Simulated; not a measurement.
Run report: InHCl (charge +1), single-point calculation

System: InHCl, charge +1.
Method: BHLYP/STO-3G, RKS.

The geometry is that of the parent species in another charge or spin state. The geometry comes from this level: PBE0-D4/def2-TZVP.

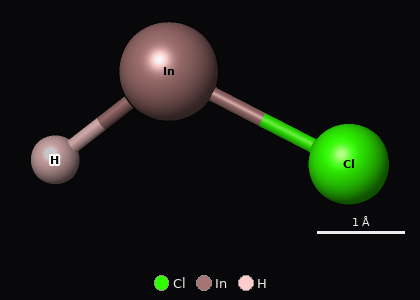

**Figure 1.** The input geometry (ball-and-stick view, seen at a tilt). Sticks mark near contacts. Bond lengths as drawn: Cl–In 2.36 Å and H–In 1.77 Å.

Input file:
```yaml
crystal:
  periodic: [false, false, false]
  atoms:
    - {symbol: Cl, position_ang: [-1.649800, 0.396800, -0.867400]}
    - {symbol: In, position_ang: [0.409500, 0.542400, 0.286100]}
    - {symbol: H, position_ang: [1.229400, -1.003900, 0.568100]}
basis:
  gaussian:
    orbitals: STO-3G
total_charge: 1
hamiltonian:
  xc: {name: BHLYP}
accuracy: high
```

Launch command:
```bash
dft run input.yaml --threads 1 --pin off --max-ram 2610MiB --events-out events.jsonl --progress --plain --runs-dir runs
```

The program's output:
```
Functional definition: BHLYP
  name "BHLYP"
  parameter a = 0.5
  exchange = (1 - a)*b88_x + a*exact_x
  correlation = lyp_c
662 factors; integrals over basis functions are off by at most 8.9e-9 eV
mean field evaluation 1: about -167092.2731 eV, gradient 1.8e1 eV
mean field evaluation 2: about -167086.7669 eV, gradient 4.3e1 eV
mean field evaluation 4: about -167095.3959 eV, gradient 4.7e-1 eV
mean field evaluation 8: about -167095.3934 eV, gradient 9.9e-3 eV
mean field evaluation 16: about -167095.3934 eV, gradient 1.3e-7 eV
mean field -167095.39339203 eV, -6140.6424458316 hartree, gradient 2.4e-8 eV, S^2 0.000000; 0 other end points of the search recorded, 0 dependent functions left out
reference -167095.39341036 eV, -6140.6424465050 hartree; 33, 33 occupied and 4, 4 virtual orbitals, 662 factors
Total energy: -167095.39341036 eV, -6140.6424465050 hartree
```

Key numbers:

```json
{"quantity": "outcome", "value": "converged"}
{"quantity": "total energy", "value": "−6140.642447 hartree"}
{"quantity": "basis functions", "value": "37"}
{"quantity": "SCF solution under orbital rotations", "value": "stable"}
{"quantity": "hardware", "value": "1 thread of Arm Neoverse V1, 24 GiB of memory available, shared host"}
{"quantity": "wall time", "value": "2.1 s"}
{"quantity": "peak memory", "value": "0.12 GiB"}
```
